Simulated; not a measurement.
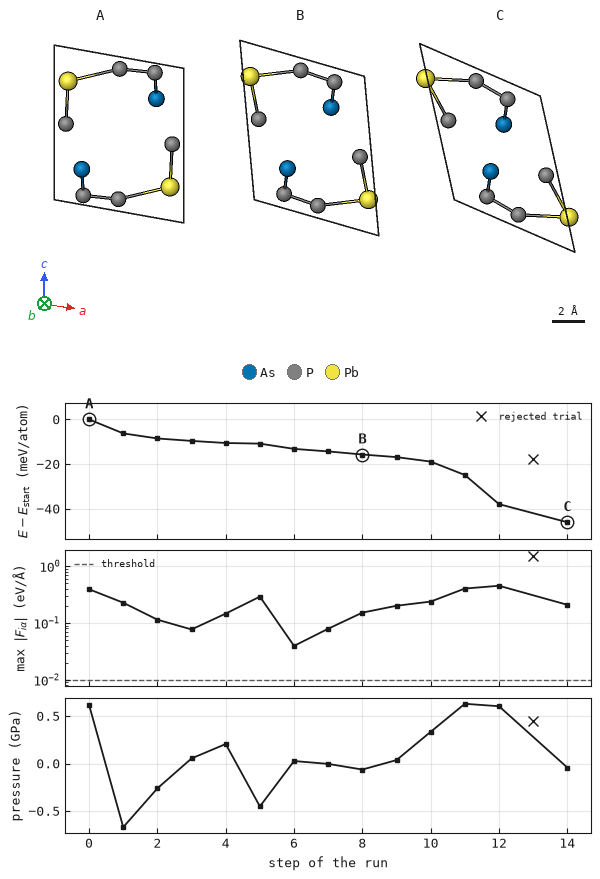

Frames of a relaxation of solid AsP3Pb (built on the DyB3Mo-11 type type), marked on the history of the run. The picture is a ball-and-stick view of the cell of the calculation, seen along the b axis.

These are results of an electronic-structure code, DFT, r2SCAN+rVV10, plane waves, PAW, not measurements.

The input:
```yaml
crystal:
  lattice:
    - [8.3139733509, 0.0, 0.2044556149]
    - [0.0, 3.3353018849, 0.0]
    - [-1.9548679414, 0.0, 9.5603860027]
  atoms:
    - { symbol: As, position: [0.7877713456, 0.75, 0.7713788015] }
    - { symbol: As, position: [0.2122286544, 0.25, 0.2286211985] }
    - { symbol: P, position: [0.090203778, 0.75, 0.5041075804] }
    - { symbol: P, position: [0.909796222, 0.25, 0.4958924196] }
    - { symbol: P, position: [0.2238770697, 0.75, 0.0616817813] }
    - { symbol: P, position: [0.7761229303, 0.25, 0.9383182187] }
    - { symbol: P, position: [0.4946453435, 0.75, 0.077758117] }
    - { symbol: P, position: [0.5053546565, 0.25, 0.922241883] }
    - { symbol: Pb, position: [0.8929741659, 0.75, 0.2167153671] }
    - { symbol: Pb, position: [0.1070258341, 0.25, 0.7832846329] }
kpoints:
  mp_grid: { grid: [4, 8, 4] }
hamiltonian:
  xc: r2scan
  dispersion: rvv10
scf:
  occupations: { method: fermi_dirac, width: 0.03 }
relax:
  f_tol: 0.01
  cell: {}
  max_steps: 120
output:
  write_density: true
  write_potential: true
  elf: true
  volumetric_format: npy
```

Launched with:
```bash
dft run input.yaml --threads 4 --pin off --max-ram 4608MiB --backend cpu --events-out ev --progress --plain --runs-dir out
```

> Describe the path.

The run was cut off at its time limit before the relaxation converged, so the last structure is only a point on the way. The largest moves relative to the cell, 1.21 Å, are those of As1 and As2. As1 goes along [−2 0 −1]. By element the largest moves are As 1.21 Å, Pb 0.96 Å, P 0.60 Å. The volume changes by −14.3 %, with a 8.316 → 8.308 Å (−0.1 %), b 3.335 → 3.366 Å (+0.9 %), c 9.758 → 10.099 Å (+3.5 %), β 100.1° → 126.0°. Near-neighbour distances that change, for instance: P3–Pb10 3.176 → 3.452 Å, P5–Pb9 3.366 → 3.164 Å, P5–Pb10 3.190 → 3.391 Å, P3–Pb9 2.989 → 2.795 Å. Bond angles that change, for instance: P4–P3–Pb9 73.3° → 86.1°, As2–P5–P7 96.7° → 104.8°, P8–P7–P8 94.7° → 96.8°. The space group stays P2_1/m (No. 11). After 13 accepted moves (14 points after the start) the energy has fallen by 46.0 meV per atom. The largest force component goes from 0.39 to 0.21 eV/Å. The pressure goes from 0.62 to −0.04 GPa. The line search rejected the trial step at point 13 of the run. From step 0 to 8: As atoms move most (0.66 Å), volume −3.9 %, energy −15.7 meV per atom. From step 8 to 14: As atoms move most (0.64 Å), volume −10.8 %, energy −30.3 meV per atom.

```json
{"step": "0", "E − E(0), meV/atom": "0.00", "largest force component, eV/Å": "0.3916", "pressure, GPa": "0.62", "volume, Å³/atom": "26.644", "note": ""}
{"step": "1", "E − E(0), meV/atom": "-6.26", "largest force component, eV/Å": "0.2272", "pressure, GPa": "-0.67", "volume, Å³/atom": "27.740", "note": ""}
{"step": "2", "E − E(0), meV/atom": "-8.52", "largest force component, eV/Å": "0.1142", "pressure, GPa": "-0.26", "volume, Å³/atom": "27.515", "note": ""}
{"step": "3", "E − E(0), meV/atom": "-9.62", "largest force component, eV/Å": "0.0769", "pressure, GPa": "0.05", "volume, Å³/atom": "27.304", "note": ""}
{"step": "4", "E − E(0), meV/atom": "-10.55", "largest force component, eV/Å": "0.1462", "pressure, GPa": "0.21", "volume, Å³/atom": "27.049", "note": ""}
{"step": "5", "E − E(0), meV/atom": "-10.83", "largest force component, eV/Å": "0.2905", "pressure, GPa": "-0.45", "volume, Å³/atom": "26.768", "note": ""}
{"step": "6", "E − E(0), meV/atom": "-13.19", "largest force component, eV/Å": "0.0395", "pressure, GPa": "0.03", "volume, Å³/atom": "26.465", "note": ""}
{"step": "7", "E − E(0), meV/atom": "-14.32", "largest force component, eV/Å": "0.0792", "pressure, GPa": "0.00", "volume, Å³/atom": "26.113", "note": ""}
{"step": "8", "E − E(0), meV/atom": "-15.71", "largest force component, eV/Å": "0.1520", "pressure, GPa": "-0.06", "volume, Å³/atom": "25.611", "note": ""}
{"step": "9", "E − E(0), meV/atom": "-16.87", "largest force component, eV/Å": "0.2007", "pressure, GPa": "0.04", "volume, Å³/atom": "24.991", "note": ""}
{"step": "10", "E − E(0), meV/atom": "-18.87", "largest force component, eV/Å": "0.2378", "pressure, GPa": "0.33", "volume, Å³/atom": "24.296", "note": ""}
{"step": "11", "E − E(0), meV/atom": "-24.87", "largest force component, eV/Å": "0.4029", "pressure, GPa": "0.63", "volume, Å³/atom": "23.614", "note": ""}
{"step": "12", "E − E(0), meV/atom": "-37.92", "largest force component, eV/Å": "0.4511", "pressure, GPa": "0.60", "volume, Å³/atom": "22.991", "note": ""}
{"step": "13", "E − E(0), meV/atom": "-17.88", "largest force component, eV/Å": "1.4776", "pressure, GPa": "0.45", "volume, Å³/atom": "22.795", "note": "rejected"}
{"step": "14", "E − E(0), meV/atom": "-46.03", "largest force component, eV/Å": "0.2087", "pressure, GPa": "-0.04", "volume, Å³/atom": "22.837", "note": ""}
```

The r2SCAN+rVV10 relaxation behind this (10 atoms in its input) was stopped at its time limit after 7.6 min of wall time on 4 threads of Arm Neoverse V2, with a peak memory of 1.9 GiB. The host was shared, so the time is rough. The program was a development build.
